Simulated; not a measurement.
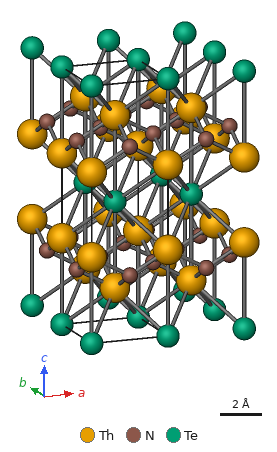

This is the input geometry for a relaxation of solid Th2TeN2 (built on the La2O2Te type) (coarse preliminary run). Style: ball-and-stick. Shown: the conventional cell (2 times the calculation's cell), repeated 2 × 2 × 1 with one cell outlined, slightly off an axis. Lengths and directions refer to the drawn axes.

Case: volume 21.547 Å^3/atom.

Computed with an electronic-structure code, DFT PBEsol, scalar-relativistic, plane waves, PAW.

Input
```yaml
crystal:
  lattice:
    - [-2.0243506595, 2.0243506595, 6.5723019675]
    - [2.0243506595, -2.0243506595, 6.5723019675]
    - [2.0243506595, 2.0243506595, -6.5723019675]
  atoms:
    - { symbol: Th, position: [0.3347447556, 0.3347447556, 0.0] }
    - { symbol: Th, position: [0.6652552444, 0.6652552444, 0.0] }
    - { symbol: "N", position: [0.75, 0.25, 0.5] }
    - { symbol: "N", position: [0.25, 0.75, 0.5] }
    - { symbol: Te, position: [0.0, 0.0, 0.0] }
basis:
  ecutwfc: 420
  ecutrho_ratio: 4
kpoints:
  mp_grid: { grid: [6, 6, 6] }
hamiltonian:
  xc: pbesol
scf:
  occupations: { method: gaussian, width: 0.05 }
output:
  forces: true
  stress: true
  eigenvalues: true
relax:
  f_tol: 0.04
  max_steps: 40
  cell: { stress_tol: 0.4, fix: [volume] }
```

Launched with:
```bash
dft run input.yaml --threads 8 --pin off --max-ram 12288MiB --backend cpu --events-out ev --progress --plain --runs-dir out
```

### Where does the relaxation end?

The energy falls by 8.8 meV per atom in 2 accepted moves (4 points after the start). The largest force component goes from 1 to 0.0098 eV/Å. Pressure: 1.62 GPa at the start and −1.00 GPa at the end. The line search rejected the trial step at point 1 of the run. At 1 point the geometry stayed and the basis and grid were re-selected for the new cell (energy shift of less than 0.05 meV per atom at most each time). The largest moves relative to the cell, 0.036 Å, are those of Th1 and Th2. Th1 goes along +c. N and Te stay in place. The drawn cell changes at constant volume: a = b 4.049 → 4.071 Å (+0.5 %), c 13.145 → 13.003 Å (−1.1 %). Among the contacts that change: Th1–Te5 3.594 → 3.571 Å, Th1–N3 2.311 → 2.332 Å, Th1–Te5 (another image) 4.400 → 4.389 Å. The space group stays I4/mmm (No. 139). The run took 8.2 s on 8 threads of Intel(R) Xeon(R) Platinum 8259CL CPU @ 2.50GHz (Skylake/Cascade Lake), with other jobs on the host, peak memory 0.69 GiB.

Final geometry:

```
Th N Te
1.0
    -2.03536    2.03536    6.50143
     2.03536   -2.03536    6.50143
     2.03536    2.03536   -6.50143
Th N Te
2 2 1
Direct
  0.33752 0.33752 0.00000
  0.66248 0.66248 0.00000
  0.75000 0.25000 0.50000
  0.25000 0.75000 0.50000
  0.00000 0.00000 0.00000
```

The end point in the same view:

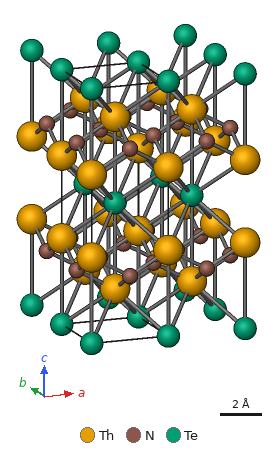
